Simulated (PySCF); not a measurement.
# C₁₀H₂₀O₂Si (SMILES C=C[Si](C=C)(OC(C)C)OC(C)C): what the fields show

```xyz
33

Si    0.6952   -0.3706    0.0973
C     0.8953   -0.4343    1.9521
C     2.0422   -0.7693    2.5560
H     0.0327   -0.1932    2.5892
H     2.9399   -1.0243    1.9804
H     2.1426   -0.8141    3.6467
C     2.3197   -0.6113   -0.7702
C     2.5231   -1.6082   -1.6395
H     3.1427    0.0908   -0.5791
H     1.7288   -2.3288   -1.8616
H     3.4765   -1.7435   -2.1633
O    -0.0531    1.0711   -0.2820
C     0.2430    2.3432    0.2607
C    -1.0635    3.0178    0.6343
C     1.0503    3.1460   -0.7445
H     0.8482    2.2217    1.1819
H    -1.6972    3.1324   -0.2591
H    -0.8875    4.0138    1.0680
H    -1.6141    2.4102    1.3675
H     1.9894    2.6292   -0.9921
H     0.4761    3.2695   -1.6757
H     1.2974    4.1435   -0.3501
O    -0.2972   -1.5668   -0.4719
C    -1.6877   -1.6594   -0.2087
C    -2.0259   -3.1203    0.0145
C    -2.4613   -1.0366   -1.3568
H    -1.9286   -1.0989    0.7171
H    -1.7813   -3.7036   -0.8868
H    -3.0964   -3.2497    0.2343
H    -1.4422   -3.5261    0.8535
H    -2.1723    0.0172   -1.4746
H    -2.2331   -1.5674   -2.2943
H    -3.5463   -1.0917   -1.1788
```

Geometry: PBE0-D3(BJ)/def2-SVP.

Method: CAM-B3LYP/def2-SVPD, SCF density, gas phase (PySCF).

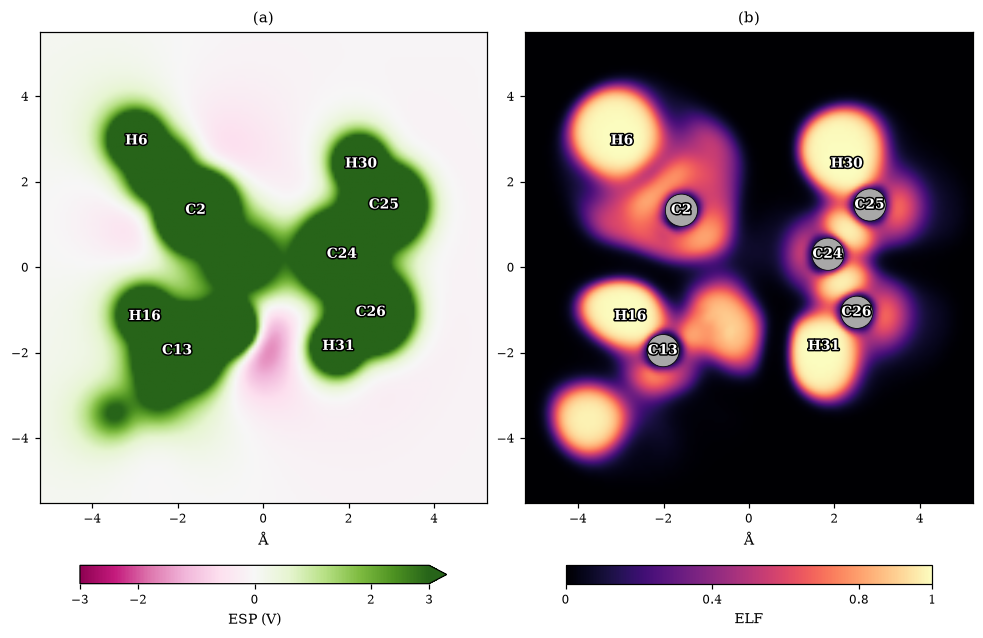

Figure 1. (a) molecular electrostatic potential; (b) electron localisation function on the plane of atoms C24, C26 and H31. Grey discs cover the atomic cores in the ELF map.

**Interpret the plot.**

Atoms in the plane: C and H. C–H (1.11 Å): the ELF climbs to about 1 towards the hydrogen, as it does in any bond to H; an ordinary covalent bond to hydrogen. C–C (1.52 Å): the ELF peaks at about 0.95 between the atoms: localised, covalent bonding. The ELF also peaks beside O12, away from the bonds: lone-pair regions. In this plane, outside the dense part of the molecule, the potential is most negative (−1.6 V) near O12, which lies off the plane.

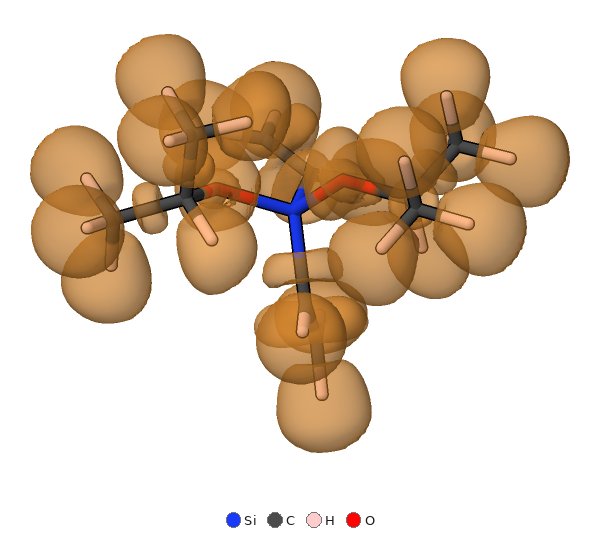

Figure 2. Isosurface of the electron localisation function at 0.75 (orange), seen from one side. Core shells and regions of very low density are left out.

**Where are the electrons localised?**

The surface consists of six regions between bonded C–C atoms (shared pairs), two regions between bonded C–Si atoms (shared pairs), 20 regions around hydrogen nuclei and two regions on O in which the atom's valence shell and bonds are merged. Profiles from the grid: C–C (1.34 Å): the ELF peaks at about 0.95 between the atoms (a multiple bond). C–O (1.41 Å): the ELF peaks at about 0.90 between the atoms (a polar covalent bond).

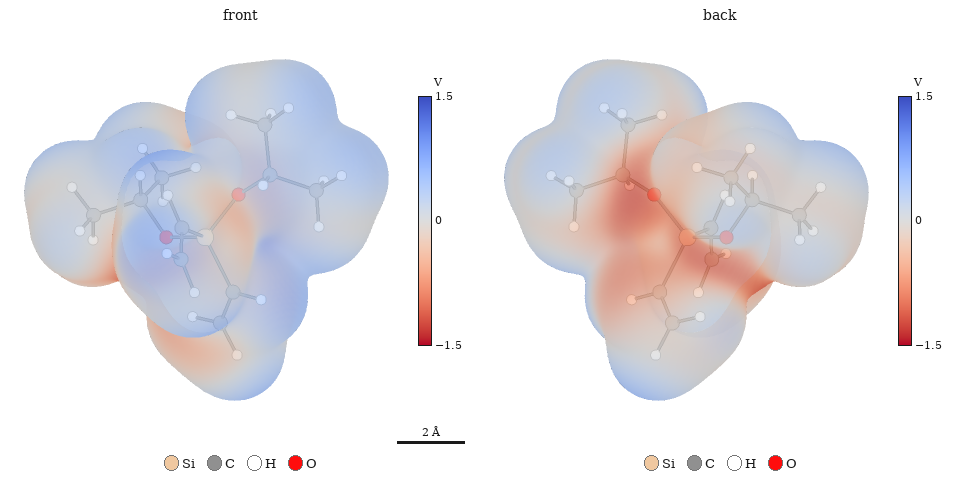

Figure 3. The electrostatic potential painted on the density surface at 0.001 e/bohr³, seen from the front and from behind; red is negative and blue positive.

**Which sites attract a positive test charge, and which a negative one?**

A positive charge is drawn to the negative regions and a negative charge to the positive ones. The most negative region (about −1.1 V) lies over O12 and O23, the most positive (about +0.6 V) over the C, H and Si atoms.

**What dipole moment does the calculation give?**

Its dipole moment is 1.53 D.

The TDDFT CAM-B3LYP/def2-SVPD run behind this (33 atoms in its input) took 5.3 min on 2 threads of Intel Xeon Platinum 8175M, with a peak memory of 3.8 GiB. The host was shared with other jobs, which can slow a run.
